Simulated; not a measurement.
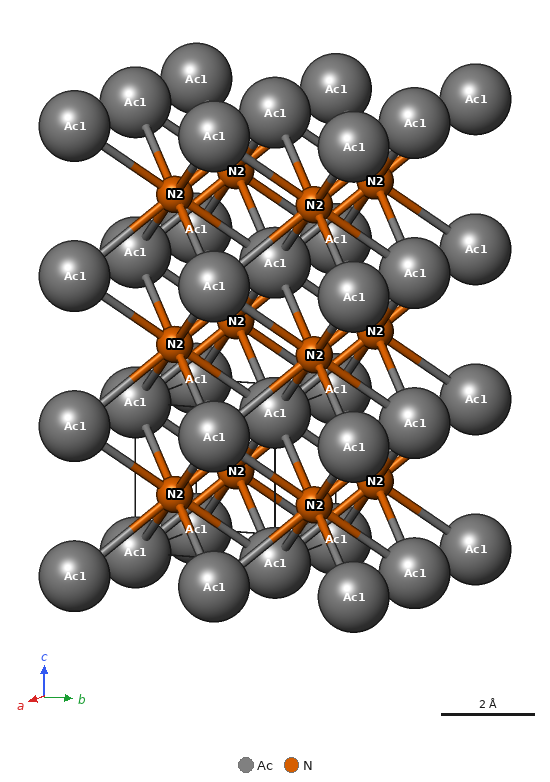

*The structure (ball-and-stick view of the cell of the calculation, repeated 2 × 2 × 3, seen slightly off an axis; atoms are numbered from 1 in the order of the input).*

Near neighbours in the crystal (not all of them lie inside the picture): Ac has 8 N at 2.85 Å; N has 8 Ac at 2.85 Å.

## AcN: single-point calculation

- system: AcN (Pm-3m, 2 atoms in the cell)
- method: DFT, r2SCAN, plane waves, PAW, no spin polarisation

The structure was built on a prototype by a generator; it need not be a known phase. Figures and captions count atoms from 1; the log counts them from 0 in places.

Input file
```yaml
crystal:
  lattice:
    - [3.2948424641, 0.0, 0.0]
    - [0.0, 3.2948424641, 0.0]
    - [0.0, 0.0, 3.2948424641]
  atoms:
    - { symbol: Ac, position: [0.0, 0.0, 0.0] }
    - { symbol: "N", position: [0.5, 0.5, 0.5] }
basis:
  ecutwfc: 600
  ecutrho_ratio: 5
kpoints:
  mp_grid: { grid: [10, 10, 10] }
hamiltonian:
  xc: r2scan
scf:
  occupations: { method: gaussian, width: 0.05 }
output:
  forces: true
  stress: true
  write_density: true
  write_potential: true
  elf: true
  volumetric_format: npy
```

Launched with:
```bash
dft run input.yaml --threads 2 --pin off --max-ram 3072MiB --backend cpu --events-out ev --progress --plain --runs-dir out
```

The program's output
```
Engine: dft, aarch64-unknown-linux-gnu
Pseudopotentials: kind: paw
Pseudopotential: Ac, paw, valence charge 21, recommended cutoff 590 eV (normal), Ac.paw
Pseudopotential: N, paw, valence charge 5, recommended cutoff 500 eV (meta_gga), N.paw
Functional definition: r2SCAN
  parameter k0 = 0.174
  parameter k1 = 0.065
  parameter a1 = 4.9479
  exchange = r2scan_x(k0 = k0, k1 = k1, a1 = a1)
  correlation = r2scan_c
Crystal: 2 atoms, lattice volume = 35.769 Å³
Basis set: ecut = 600 eV, 1213 PW (Γ), exchange–correlation on 120×120×120 points (64 copies of the dense FFT grid, shifted against one another)
Bands: 17, of which v1, the nominal top of the filled ones, is band 13 counted from 1 (12 counted from 0)
Symmetry: 48 space group operations
Space group: Pm-3m (ITA 221), of the structure as read, at distance tolerance 3.3e-5 Å
k-points: 56 of 1000
Non-local potential: Ac, projectors of the file, l = 0: 3, l = 1: 3, l = 2: 3, l = 3: 3
Non-local potential: N, projectors of the file, l = 0: 2, l = 1: 2, l = 2: 1
PAW form: soft (Blöchl's): semilocal exchange-correlation on the pseudo side does not see the compensation charge
PAW frozen core: Ac, regenerated for the run's functional (the file was generated under x = pbe(κ = 0.804, μ = 0.2195149727645171), c = pbe(β = 0.06672455060314922))
PAW frozen core: N, regenerated for the run's functional (the file was generated under x = pbe(κ = 0.804, μ = 0.2195149727645171), c = pbe(β = 0.06672455060314922))
PAW one-centre angular grid: Ac, 590 points (default); XC on 224 Gauss nodes
PAW one-centre angular grid: N, 302 points (default); XC on 160 Gauss nodes
Initial density: superposition of atomic densities (chi_scale 0.1, normalization cell, long waves kept (reshape's long-wave potential 0.00 eV rms))
Initial wavefunctions: pseudopotential atomic-orbital guess
Functional: x = r2scan, c = r2scan; τ floored in thin density (d = 2e-4 eV/Å³)
iter 1 solved again at ethr=9.49e-4 eV; its pass at ethr=3.10e-3 eV (dr2=2.47e-1 eV) is discarded
SCF iter   1: F=—  HF=-16428.562682 eV  |F-HF|=—  |Δ(HF+E_count)|=         —  Δρ=3.52e-2  dr2=2.46e-1  dr2_τ=4.67e-2  ethr=9.49e-4  ⟨swp⟩=1.0  Hψ=8101  notcnv=0
preconditioner: auto → none  [metal: Δε(μ)=0.058 eV  Ē_g=13.387 eV  σ=0.050 eV  W_gap=0.49  n_scr=6 (ndim 8)  ℏωp=23.2 eV  f_vac=0.000  D(μ)=0.32/eV (n_scr^D=0)  sad-step TF]
SCF iter   2: F=—  HF=-16428.883905 eV  |F-HF|=—  |Δ(HF+E_count)|=   3.21e-1  Δρ=2.33e-2  dr2=1.79e-1  dr2_τ=5.10e-3  ethr=9.44e-4  ⟨swp⟩=2.5  Hψ=1599  notcnv=0
SCF iter   3: F=—  HF=-16429.024313 eV  |F-HF|=—  |Δ(HF+E_count)|=   1.40e-1  Δρ=3.23e-2  dr2=4.34e-1  dr2_τ=4.02e-2  ethr=6.89e-4  ⟨swp⟩=3.7  Hψ=1812  notcnv=0  recentre
SCF iter   4: F=—  HF=-16428.934755 eV  |F-HF|=—  |Δ(HF+E_count)|=   8.96e-2  Δρ=1.23e-2  dr2=2.75e-2  dr2_τ=2.07e-3  ethr=6.89e-4  ⟨swp⟩=2.8  Hψ=1710  notcnv=0
SCF iter   5: F=—  HF=-16428.948885 eV  |F-HF|=—  |Δ(HF+E_count)|=   1.41e-2  Δρ=1.68e-3  dr2=1.43e-3  dr2_τ=6.85e-5  ethr=1.06e-4  ⟨swp⟩=2.2  Hψ=1683  notcnv=0
SCF iter   6: F=—  HF=-16428.948758 eV  |F-HF|=—  |Δ(HF+E_count)|=   1.28e-4  Δρ=5.12e-4  dr2=1.45e-4  dr2_τ=7.25e-6  ethr=5.52e-6  ⟨swp⟩=2.0  Hψ=1174  notcnv=0
SCF iter   7: F=—  HF=-16428.948746 eV  |F-HF|=—  |Δ(HF+E_count)|=   1.22e-5  Δρ=1.57e-4  dr2=1.46e-5  dr2_τ=2.32e-7  ethr=5.57e-7  ⟨swp⟩=2.0  Hψ=1127  notcnv=0
SCF iter   8: F=—  HF=-16428.948741 eV  |F-HF|=—  |Δ(HF+E_count)|=   4.69e-6  Δρ=2.34e-5  dr2=2.94e-7  dr2_τ=4.57e-9  ethr=5.60e-8  ⟨swp⟩=2.0  Hψ=1140  notcnv=0
SCF iter   9: F=-16428.948741 eV  HF=-16428.948741 eV  |F-HF|=1.63e-9  |Δ(HF+E_count)|=   1.23e-8  Δρ=3.64e-6  dr2=2.92e-9  dr2_τ=2.01e-10  ethr=3.85e-10  ⟨swp⟩=11.6  Hψ=7969  notcnv=0
SCF 1 converged in 9 iterations: F = -16428.948741 eV  dr2 = 2.92e-9
  greatest PAW one-centre occupation: 0.994 electrons in one spin orbital (limit 2), on the Ac atom at site 0 (counted from 0), in its partial waves of l = 2
SCF converged after 9 iterations
Free energy (F): -16428.948741 eV
Harris-Foulkes:  -16428.948741 eV  (|F-HF|=1.63e-9)
Internal energy: -16428.948347 eV  (E = F + TS)
E sigma→0 (E₀):  -16428.948544 eV
Entropy (-TS):   -0.000394 eV (-0.197 meV/atom)
Fermi energy:    17.283819 eV
--- Per-component energies (eV) ---
  E_band       = -496.482085
  E_kinetic    = 529.036334
  E_local      = -2892.905358  (includes V_loc(G=0)·N_el)
  E_nonlocal   = 673.718927
  E_hartree    = 985.488308
  E_xc         = -665.914007
  E_vxc        = -337.373138  (∫ρ·V_xc dr)
  E_paw        = -11801.467873  (= ΣΔE_a)
  E_vpaw       = -460.674010  (= ΣTr[D̂ρ^β])
  E_aug_tail   = 0.000676  (compensation charges beyond the density's cutoff)
  E_vtau       = 20.738326  (kinetic-family band-sum trace: ∫τ·v_τ [+ j·A + Jᵃ·Aᵃ] dr)
  E_ewald      = -3257.200787
  E_core_change = 0.295431  (= ΣΔE_core)
  E_smearing   = -0.000394  (= −TS)
  E_closure    = -0.000000  (closes the sum)
  Σ components = -16428.948741   (vs F -16428.948741, Δ=0.00e0)
--- Forces (eV/Å), atoms counted from 1 ---
  atom   1  Ac    -0.00000000     0.00000000    -0.00000000
  atom   2  N      0.00000000    -0.00000000    -0.00000000
  max |Σ_I F_I| component: 1.18e-30 eV/Å
--- Stress (GPa, compression-positive) ---
        0.045786       0.000000       0.000000
        0.000000       0.045786       0.000000
        0.000000       0.000000       0.045786
  P = ⅓ Tr σ = 0.0458 GPa (0.458 kbar)
--- Band table (eV; the first three rows and the last of 56) ---
  k-point 0: bands = ["-57.7441", "-57.7441", "-57.7029", "-57.7029", "-57.7029", "-18.5739", "3.4049", "3.4049", "3.4049", "3.9766", "17.1541", "17.1541", "17.3815", "17.3815", "17.3815", "21.8708", "23.3029"]
  k-point 1: bands = ["-57.7441", "-57.7433", "-57.7030", "-57.7030", "-57.7028", "-18.5459", "2.5810", "3.4447", "3.4447", "4.6061", "16.7038", "17.2347", "17.2725", "17.2725", "17.8167", "22.4856", "23.1262"]
  k-point 2: bands = ["-57.7441", "-57.7413", "-57.7034", "-57.7034", "-57.7028", "-18.4717", "1.4770", "3.5511", "3.5511", "5.2536", "15.6420", "16.9759", "16.9759", "17.4666", "19.1430", "22.6498", "23.2763"]
  k-point 55: bands = ["-57.7317", "-57.7317", "-57.7059", "-57.7059", "-57.7059", "-17.7020", "1.4160", "1.4160", "1.4160", "4.9232", "13.0829", "13.0829", "13.0829", "23.8135", "23.8135", "23.8135", "24.5530"]
```

File v_z.tsv
```
# z_ang	v_es[eV]	v_tot[eV]
# format = dft-planar-average/11
# xc	r2scan
# density_cutoff_ev	3000
# datasets	Ac=:simpson_from_first_knot:soft:shift=0	N=:simpson_from_first_knot:soft:shift=0
# lattice	3.294842464	0.000000000	0.000000000
# lattice	0.000000000	3.294842464	0.000000000
# lattice	0.000000000	0.000000000	3.294842464
# sites	2
# site	89	0.000000000	0.000000000	0.000000000
# site	7	1.647421232	1.647421232	1.647421232
0.000000	-6.296679e0	-2.234454e1
0.109828	-6.720225e0	-2.229990e1
0.219656	-7.706398e0	-2.286907e1
0.329484	-8.102241e0	-2.258025e1
0.439312	-6.027713e0	-1.969285e1
0.549140	-8.091802e-1	-1.381503e1
0.658968	5.420418e0	-7.050841e0
0.768797	9.719826e0	-2.359426e0
0.878625	1.201476e1	2.361865e-1
0.988453	1.359067e1	2.013689e0
1.098281	1.431189e1	2.860550e0
1.208109	1.427717e1	2.879211e0
1.317937	1.383624e1	2.466862e0
1.427765	1.326720e1	1.818917e0
1.537593	1.282523e1	1.397443e0
1.647421	1.266011e1	1.091955e0
1.757249	1.282523e1	1.397443e0
1.867077	1.326720e1	1.818917e0
1.976905	1.383624e1	2.466862e0
2.086734	1.427717e1	2.879211e0
2.196562	1.431189e1	2.860550e0
2.306390	1.359067e1	2.013689e0
2.416218	1.201476e1	2.361865e-1
2.526046	9.719826e0	-2.359426e0
2.635874	5.420418e0	-7.050841e0
2.745702	-8.091802e-1	-1.381503e1
2.855530	-6.027713e0	-1.969285e1
2.965358	-8.102241e0	-2.258025e1
3.075186	-7.706398e0	-2.286907e1
3.185014	-6.720225e0	-2.229990e1
```

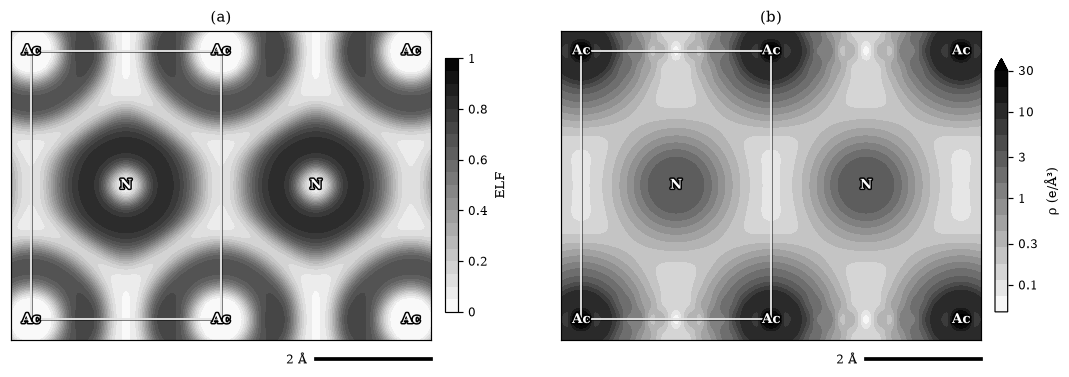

*(a) electron localisation function; (b) valence electron density on the (101̄) plane of the conventional cell.*

The plane passes through Ac and N nuclei. Ac–N (2.85 Å): the density is about 0.26 e/Å³ at the midpoint; the ELF is about 0.20 at the midpoint. Away from the nuclei the density in this plane falls to 0.05 e/Å³ at its lowest. The strong features right at Ac lie inside the PAW spheres (semicore, d or f shells) and say nothing about bonding. In a PAW calculation such maps are meaningful between the atoms, not at the nuclei.

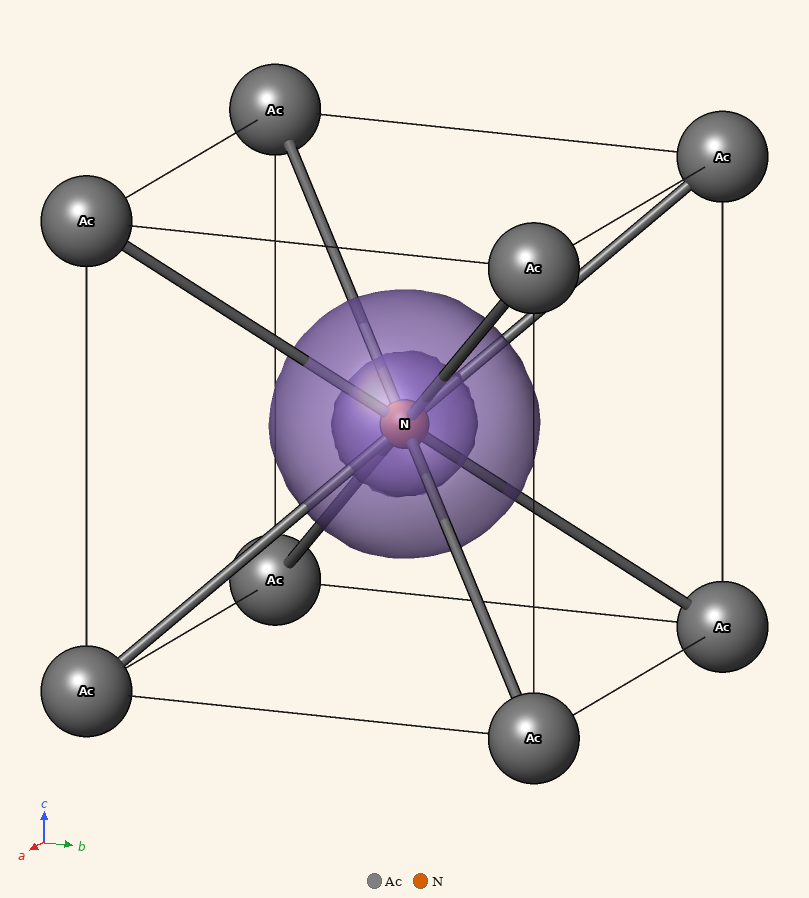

*Isosurface of the ELF at 0.75 (purple), seen slightly off an axis. Core shells and regions of very low density are left out. Sticks mark near contacts. The outline is the cell set on symmetry axes.*

Along the contacts the grid gives the following. Ac–N (2.85 Å): the ELF is about 0.20 at the midpoint.

Key numbers

| quantity | value |
| --- | --- |
| outcome | converged |
| space group (tolerance 0.01 Å) | Pm-3m (221) |
| electrons treated | 26 |
| free energy | −16428.9487 eV |
| Fermi energy | 17.284 eV |
| pressure | 0.05 GPa |
| largest force (length of the vector) | under 0.001 eV/Å |
| hardware | 2 threads of Arm Neoverse N1, 98 GiB of memory available, shared host |
| wall time | 11 s (CPU time 21 s) |
| peak memory | 0.5 GiB |

Notes

Settings chosen away from the usual ones: hamiltonian.xc = "r2scan". Spin–orbit coupling is left out, which matters for Ac.
